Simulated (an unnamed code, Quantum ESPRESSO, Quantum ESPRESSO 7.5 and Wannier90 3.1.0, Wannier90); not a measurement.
# straight chain of alternating Au and Cl, spacing 2.21 Å: Wannier functions and conductance

Wanted: localised orbitals and the quantum conductance of this wire: straight chain of alternating Au and Cl, spacing 2.21 Å.

Main program and level: Quantum ESPRESSO 7.5 and Wannier90 3.1.0; plane-wave DFT, PBE, GBRV ultrasoft pseudopotentials (cross-check by the unnamed code with PAW datasets).

**1. The starting structure**

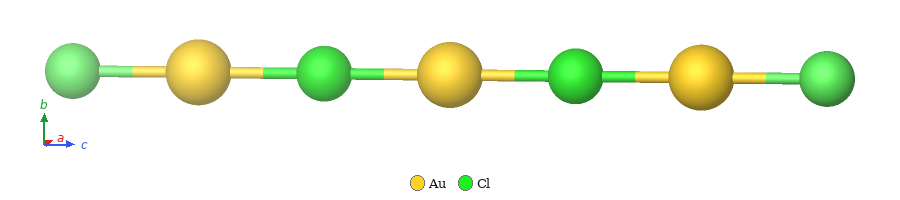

The cell as given, from the side, with the c axis across the page (gold yellow, chlorine green). 1×1×2 cells are drawn. Some periodic images of atoms are drawn too.

The cell holds 2 atoms: 1 Au and 1 Cl. Cell: a = 8.000 Å, b = 8.000 Å, c = 4.428 Å, α = 90.0°, β = 90.0°, γ = 90.0°. Vacuum lies along a and b. The structure's axis is c.

**2. SCF with pw.x**

Contents of scf.in:

```
&control
  prefix = 'scf'
  outdir = './out'
  pseudo_dir = './pseudo'
  calculation = 'scf'
  tprnfor = .true.
/
&system
  ibrav = 0
  nat = 2
  ntyp = 2
  ecutwfc = 34
  ecutrho = 170
  occupations = 'smearing'
  smearing = 'mv'
  degauss = 0.005
/
&electrons
  conv_thr = 1e-07
  mixing_beta = 0.4
  electron_maxstep = 120
  mixing_mode = 'local-TF'
/
ATOMIC_SPECIES
  Au  196.9666  au_pbe_v1.uspp.F.UPF
  Cl  35.4500  cl_pbe_v1.4.uspp.F.UPF
CELL_PARAMETERS angstrom
  8.00000000000000 0.00000000000000 0.00000000000000
  0.00000000000000 8.00000000000000 0.00000000000000
  0.00000000000000 0.00000000000000 4.42840000000000
ATOMIC_POSITIONS crystal
  Au  0.000000000000 0.000000000000 0.000000000000
  Cl  0.000000000000 0.000000000000 0.500000000000
K_POINTS automatic
  1 1 16 0 0 0
```

Launch:

```console
$ OMP_NUM_THREADS=1 mpirun -n 2 pw.x -nk 1 -in scf.in > scf.out
```

Output:

```text
Program PWSCF v.7.5 starts
[citation notice left out]

     Parallel version (MPI & OpenMP), running on       2 processor cores
     Number of MPI processes:                 2
     Threads/MPI process:                     1

     MPI processes distributed on     1 nodes
[...]
Current dimensions of program PWSCF are:
     Max number of different atomic species (ntypx) = 10
     Max number of k-points (npk) =  40000
     Max angular momentum in pseudopotentials (lmaxx) =  4
     Message from routine setup:
     using ibrav=0 with symmetry is DISCOURAGED, use correct ibrav instead

     R & G space division:  proc/nbgrp/npool/nimage =       2
     Subspace diagonalization in iterative solution of the eigenvalue problem:
     a serial algorithm will be used

     Parallelization info
     --------------------
     sticks:   dense  smooth     PW     G-vecs:    dense   smooth      PW
     Min        1546    1234    348                35839    25625    3848
     Max        1547    1235    349                35840    25626    3849
     Sum        3093    2469    697                71679    51251    7697

     Using Slab Decomposition

     bravais-lattice index     =            0
     lattice parameter (alat)  =      15.1178  a.u.
     unit-cell volume          =    1912.5968 (a.u.)^3
     number of atoms/cell      =            2
     number of atomic types    =            2
     number of electrons       =        18.00
     number of Kohn-Sham states=           13
     kinetic-energy cutoff     =      34.0000  Ry
     charge density cutoff     =     170.0000  Ry
     scf convergence threshold =      1.0E-07
     mixing beta               =       0.4000
     number of iterations used =            8  local-TF  mixing
     Exchange-correlation=  SLA  PW   PBX  PBC
                           (   1   4   3   4   0   0   0)

     celldm(1)=  15.117809  celldm(2)=   0.000000  celldm(3)=   0.000000
     celldm(4)=   0.000000  celldm(5)=   0.000000  celldm(6)=   0.000000

     crystal axes: (cart. coord. in units of alat)
               a(1) = (   1.000000   0.000000   0.000000 )
               a(2) = (   0.000000   1.000000   0.000000 )
               a(3) = (   0.000000   0.000000   0.553550 )

     reciprocal axes: (cart. coord. in units 2 pi/alat)
               b(1) = (  1.000000  0.000000  0.000000 )
               b(2) = (  0.000000  1.000000  0.000000 )
               b(3) = (  0.000000  0.000000  1.806522 )

     PseudoPot. # 1 for Au read from file:
     ./pseudo/au_pbe_v1.uspp.F.UPF
     Pseudo is Ultrasoft + core correction, Zval = 11.0
     Generated by new atomic code, or converted to UPF format
     Using radial grid of  985 points,  7 beta functions with:
                l(1) =   0
                l(2) =   0
                l(3) =   1
                l(4) =   1
                l(5) =   2
                l(6) =   2
                l(7) =   3
     Q(r) pseudized with  6 coefficients,  rinner =    1.900   1.900   1.900
                                                       1.900   1.900   1.900
                                                       1.900

     PseudoPot. # 2 for Cl read from file:
     ./pseudo/cl_pbe_v1.4.uspp.F.UPF
     Pseudo is Ultrasoft + core correction, Zval =  7.0
     Generated by new atomic code, or converted to UPF format
     Using radial grid of  909 points,  6 beta functions with:
                l(1) =   0
                l(2) =   0
                l(3) =   1
                l(4) =   1
                l(5) =   2
                l(6) =   2
     Q(r) pseudized with  8 coefficients,  rinner =    1.300   1.300   1.300
                                                       1.300   1.300

     atomic species   valence    mass     pseudopotential
     Au               11.00   196.96660     Au( 1.00)
     Cl                7.00    35.45000     Cl( 1.00)

     16 Sym. Ops., with inversion, found

   Cartesian axes

     site n.     atom                  positions (alat units)
         1        Au     tau(   1) = (   0.0000000   0.0000000   0.0000000  )
         2        Cl     tau(   2) = (   0.0000000   0.0000000   0.2767750  )

     number of k points=     9  Marzari-Vanderbilt smearing, width (Ry)=  0.0050
                       cart. coord. in units 2pi/alat
        k(    1) = (   0.0000000   0.0000000   0.0000000), wk =   0.1250000
        k(    2) = (   0.0000000   0.0000000   0.1129076), wk =   0.2500000
        k(    3) = (   0.0000000   0.0000000   0.2258152), wk =   0.2500000
        k(    4) = (   0.0000000   0.0000000   0.3387228), wk =   0.2500000
        k(    5) = (   0.0000000   0.0000000   0.4516304), wk =   0.2500000
        k(    6) = (   0.0000000   0.0000000   0.5645380), wk =   0.2500000
        k(    7) = (   0.0000000   0.0000000   0.6774456), wk =   0.2500000
        k(    8) = (   0.0000000   0.0000000   0.7903532), wk =   0.2500000
        k(    9) = (   0.0000000   0.0000000  -0.9032608), wk =   0.1250000

     Dense  grid:    71679 G-vectors     FFT dimensions: (  64,  64,  36)

     Smooth grid:    51251 G-vectors     FFT dimensions: (  60,  60,  32)

     Estimated max dynamical RAM per process >     226.67 MB

     Estimated total dynamical RAM >     453.33 MB

     Check: negative core charge=   -0.000001

     Initial potential from superposition of free atoms

     starting charge      17.9999, renormalised to      18.0000

     negative rho (up, down):  1.569E-02 0.000E+00
     Starting wfcs are   13 randomized atomic wfcs

     total cpu time spent up to now is        2.3 secs

     per-process dynamical memory:    36.0 Mb

     Self-consistent Calculation

     iteration #  1     ecut=    34.00 Ry     beta= 0.40
     Davidson diagonalization with overlap
     ethr =  1.00E-02,  avg # of iterations =  4.8

     Threshold (ethr) on eigenvalues was too large:
     Diagonalizing with lowered threshold

     Davidson diagonalization with overlap
     ethr =  4.79E-04,  avg # of iterations =  2.0

     negative rho (up, down):  1.598E-02 0.000E+00

     total cpu time spent up to now is        5.6 secs

     total energy              =    -148.25771920 Ry
     estimated scf accuracy    <       0.09153542 Ry

     iteration #  2     ecut=    34.00 Ry     beta= 0.40
[...]
negative rho (up, down):  1.605E-02 0.000E+00

[...]
total energy              =    -148.24182647 Ry
     estimated scf accuracy    <       0.03791587 Ry

     iteration #  3     ecut=    34.00 Ry     beta= 0.40
[...]
negative rho (up, down):  1.509E-02 0.000E+00

[...]
total energy              =    -148.24820220 Ry
     estimated scf accuracy    <       0.00216245 Ry

     iteration #  4     ecut=    34.00 Ry     beta= 0.40
[...]
negative rho (up, down):  1.470E-02 0.000E+00

[...]
total energy              =    -148.24824097 Ry
     estimated scf accuracy    <       0.00037188 Ry

     iteration #  5     ecut=    34.00 Ry     beta= 0.40
[...]
negative rho (up, down):  1.494E-02 0.000E+00

[...]
total energy              =    -148.24827312 Ry
     estimated scf accuracy    <       0.00005184 Ry

     iteration #  6     ecut=    34.00 Ry     beta= 0.40
[...]
negative rho (up, down):  1.484E-02 0.000E+00

[...]
total energy              =    -148.24828081 Ry
     estimated scf accuracy    <       0.00005767 Ry

     iteration #  7     ecut=    34.00 Ry     beta= 0.40
[...]
negative rho (up, down):  1.486E-02 0.000E+00

[...]
total energy              =    -148.24829285 Ry
     estimated scf accuracy    <       0.00000083 Ry

     iteration #  8     ecut=    34.00 Ry     beta= 0.40
[...]
negative rho (up, down):  1.486E-02 0.000E+00

[...]
total energy              =    -148.24829352 Ry
     estimated scf accuracy    <       0.00000131 Ry

     iteration #  9     ecut=    34.00 Ry     beta= 0.40
[...]
negative rho (up, down):  1.483E-02 0.000E+00

[...]
total energy              =    -148.24829339 Ry
     estimated scf accuracy    <       0.00000078 Ry

     iteration # 10     ecut=    34.00 Ry     beta= 0.40
[...]
negative rho (up, down):  1.481E-02 0.000E+00

[...]
total energy              =    -148.24829336 Ry
     estimated scf accuracy    <       0.00000017 Ry

     iteration # 11     ecut=    34.00 Ry     beta= 0.40
[...]
negative rho (up, down):  1.482E-02 0.000E+00

[...]
End of self-consistent calculation

          k = 0.0000 0.0000 0.0000 (  6307 PWs)   bands (ev):

   -19.7755  -8.3369  -6.8693  -6.8693  -6.8674  -6.8674  -6.4077  -5.9742
    -5.9733  -2.7436   1.4161   1.9592   1.9592

          k = 0.0000 0.0000 0.1129 (  6359 PWs)   bands (ev):

   -19.7538  -8.6245  -7.2313  -7.2313  -6.4729  -6.4729  -6.2359  -5.9733
    -5.9724  -2.5563   1.4447   1.9529   1.9529

          k = 0.0000 0.0000 0.2258 (  6391 PWs)   bands (ev):

   -19.6904  -9.2463  -7.5553  -7.5553  -6.0535  -6.0535  -5.9708  -5.9699
    -5.9412  -2.0173   1.5323   1.9274   1.9274

          k = 0.0000 0.0000 0.3387 (  6415 PWs)   bands (ev):

   -19.5916  -9.9461  -7.8358  -7.8358  -5.9670  -5.9662  -5.7100  -5.6222
    -5.6222  -1.2052   1.6846   1.8653   1.8653

          k = 0.0000 0.0000 0.4516 (  6400 PWs)   bands (ev):

   -19.4683 -10.6142  -8.0694  -8.0694  -5.9625  -5.9617  -5.5574  -5.1962
    -5.1962  -0.2395   1.7474   1.7474   1.9176

          k = 0.0000 0.0000 0.5645 (  6416 PWs)   bands (ev):

   -19.3366 -11.1932  -8.2534  -8.2534  -5.9580  -5.9573  -5.4596  -4.8000
    -4.8000   0.7310   1.5730   1.5730   2.2691

[...]
the Fermi energy is    -3.2267 ev

!    total energy              =    -148.24829345 Ry
     estimated scf accuracy    <       0.00000004 Ry
     smearing contrib. (-TS)   =      -0.00000000 Ry
     internal energy E=F+TS    =    -148.24829345 Ry

     The total energy is F=E-TS. E is the sum of the following terms:
     one-electron contribution =    -141.15204276 Ry
     hartree contribution      =      78.21844912 Ry
     xc contribution           =     -71.67540854 Ry
     ewald contribution        =     -13.63929127 Ry

     convergence has been achieved in  11 iterations

     negative rho (up, down):  1.482E-02 0.000E+00

     Forces acting on atoms (cartesian axes, Ry/au):

     atom    1 type  1   force =     0.00000000    0.00000000    0.00000000
     atom    2 type  2   force =     0.00000000    0.00000000    0.00000000

     Total force =     0.000000     Total SCF correction =     0.000000

[...]
=------------------------------------------------------------------------------=
   JOB DONE.
=------------------------------------------------------------------------------=
```

Run time: 29 s. Hardware: 2 MPI ranks of Intel Xeon Platinum 8488C (Sapphire Rapids), shared host; peak memory 0.55 GiB.

Numbers from this step:

```
free energy  : -2017.0208 eV
Fermi energy : -3.227 eV
```

The program's own clock; routines nest. Time by routine:

```tsv
routine	wall time (s)	calls
PWSCF	28.64	1
electrons	25.65	1
sum_band	8.83	12
c_bands	7.12	12
newd	6.95	12
cegterg	6.33	108
h_psi	5.35	375
fftw	4.74	8586
vloc_psi	4.68	375
mix_rho	3	12
init_run	2	1
ffts	1.42	1254
forces	0.67	1
fft	0.59	166
```

The run needed 11 iterations to bring the estimated error under 1e-07 Ry.

**3. Full uniform mesh without symmetry**

Wannier90 needs the states on a whole uniform mesh, listed point by point, without symmetry.

nscf.in, as its differences from the input of step 2:

```diff
@@ -1,7 +1,6 @@
 &control
-  prefix = 'scf'
+  prefix = 'nscf'
   outdir = './out'
   pseudo_dir = './pseudo'
-  calculation = 'scf'
-  tprnfor = .true.
+  calculation = 'nscf'
 /
@@ -16,5 +15,8 @@
   degauss = 0.005
+  nosym = .true.
+  noinv = .true.
+  nbnd = 25
 /
 &electrons
-  conv_thr = 1e-07
+  conv_thr = 1e-09
   mixing_beta = 0.4
@@ -22,2 +24,3 @@
   mixing_mode = 'local-TF'
+  diago_full_acc = .true.
 /
@@ -33,3 +36,11 @@
   Cl  0.000000000000 0.000000000000 0.500000000000
-K_POINTS automatic
-  1 1 16 0 0 0
+K_POINTS crystal
+8
+  0.0000000000 0.0000000000 0.0000000000 0.125
+  0.0000000000 0.0000000000 0.1250000000 0.125
+  0.0000000000 0.0000000000 0.2500000000 0.125
+  0.0000000000 0.0000000000 0.3750000000 0.125
+  0.0000000000 0.0000000000 0.5000000000 0.125
+  0.0000000000 0.0000000000 0.6250000000 0.125
+  0.0000000000 0.0000000000 0.7500000000 0.125
+  0.0000000000 0.0000000000 0.8750000000 0.125
```

Launch:

```console
$ cp -r out/scf.save out/nscf.save
$ cp out/scf.xml out/nscf.xml
$ OMP_NUM_THREADS=1 mpirun -n 2 pw.x -nk 1 -in nscf.in > nscf.out
```

Output:

```text
[banner, memory and clock lines left out]
Program PWSCF v.7.5 starts
[citation notice left out]

[...]
bravais-lattice index     =            0
     lattice parameter (alat)  =      15.1178  a.u.
     unit-cell volume          =    1912.5968 (a.u.)^3
     number of atoms/cell      =            2
     number of atomic types    =            2
     number of electrons       =        18.00
     number of Kohn-Sham states=           25
     kinetic-energy cutoff     =      34.0000  Ry
     charge density cutoff     =     170.0000  Ry
     Exchange-correlation=  SLA  PW   PBX  PBC
                           (   1   4   3   4   0   0   0)

[...]
PseudoPot. # 1 for Au read from file:
     ./pseudo/au_pbe_v1.uspp.F.UPF
     Pseudo is Ultrasoft + core correction, Zval = 11.0
     Generated by new atomic code, or converted to UPF format
     Using radial grid of  985 points,  7 beta functions with:
                l(1) =   0
                l(2) =   0
                l(3) =   1
                l(4) =   1
                l(5) =   2
                l(6) =   2
                l(7) =   3
     Q(r) pseudized with  6 coefficients,  rinner =    1.900   1.900   1.900
                                                       1.900   1.900   1.900
                                                       1.900

     PseudoPot. # 2 for Cl read from file:
     ./pseudo/cl_pbe_v1.4.uspp.F.UPF
     Pseudo is Ultrasoft + core correction, Zval =  7.0
     Generated by new atomic code, or converted to UPF format
     Using radial grid of  909 points,  6 beta functions with:
                l(1) =   0
                l(2) =   0
                l(3) =   1
                l(4) =   1
                l(5) =   2
                l(6) =   2
     Q(r) pseudized with  8 coefficients,  rinner =    1.300   1.300   1.300
                                                       1.300   1.300

     atomic species   valence    mass     pseudopotential
     Au               11.00   196.96660     Au( 1.00)
     Cl                7.00    35.45000     Cl( 1.00)

     No symmetry found

[...]
number of k points=     8  Marzari-Vanderbilt smearing, width (Ry)=  0.0050
[...]
Dense  grid:    71679 G-vectors     FFT dimensions: (  64,  64,  36)

     Smooth grid:    51251 G-vectors     FFT dimensions: (  60,  60,  32)

     Check: negative core charge=   -0.000001

     The potential is recalculated from file :
     ./out/nscf.save/charge-density

     negative rho (up, down):  1.482E-02 0.000E+00
     Starting wfcs are   13 randomized atomic wfcs +   12 random wfcs

     Band Structure Calculation
     Davidson diagonalization with overlap

     ethr =  5.56E-12,  avg # of iterations = 62.8

     End of band structure calculation

          k = 0.0000 0.0000 0.0000 (  6307 PWs)   bands (ev):

   -19.7758  -8.3369  -6.8697  -6.8697  -6.8648  -6.8648  -6.4052  -5.9715
    -5.9706  -2.7427   1.4161   1.9593   1.9593   2.7378   4.2408   4.5365
     4.7954   4.7954   7.0555   7.4616   7.5526   7.7399   7.7399   8.2391
     8.2391

          k = 0.0000 0.0000 0.2258 (  6391 PWs)   bands (ev):

   -19.6906  -9.2458  -7.5543  -7.5543  -6.0523  -6.0523  -5.9681  -5.9672
    -5.9392  -2.0165   1.5323   1.9276   1.9276   2.8488   4.3345   4.5817
     4.7746   4.7746   6.2331   6.9165   6.9165   7.3574   7.6906   8.7108
     8.7346

[...]
the Fermi energy is    -3.6537 ev
     (compare with:    -3.2267 eV, computed in scf)

[...]
```

The job ended after 18 s (2 MPI ranks; peak memory 0.24 GiB).

This step gave:

- Fermi energy: -3.654 eV

The program's own clock; routines nest. Time by routine:

```tsv
routine	wall time (s)	calls
PWSCF	17.06	1
electrons	15.3	1
c_bands	15.29	1
cegterg	14.89	31
h_psi	10.08	541
vloc_psi	8.72	541
fftw	7.2	15036
init_run	1.42	1
h_psi:calbec	0.74	541
calbec	0.74	541
add_vuspsi	0.53	541
hinit0	0.52	1
s_psi	0.5	541
cdiaghg	0.48	510
```

[end of part 1 of 5]

[Logs are printed without paths, hosts, clocks, repeated set-up lines and the standing remarks that a program may print on its own settings, such as how far it seeks lower states.]

[Hosts, paths, dates, database ids (printed as entryN), source tags and the programs' standing remarks are cut or masked in the printed files.]

[Maps of the electrostatic potential energy from the unnamed code leave out the sawtooth potential of an applied field or a dipole correction, so their vacuum need not be flat; planar profiles and work functions include it.]
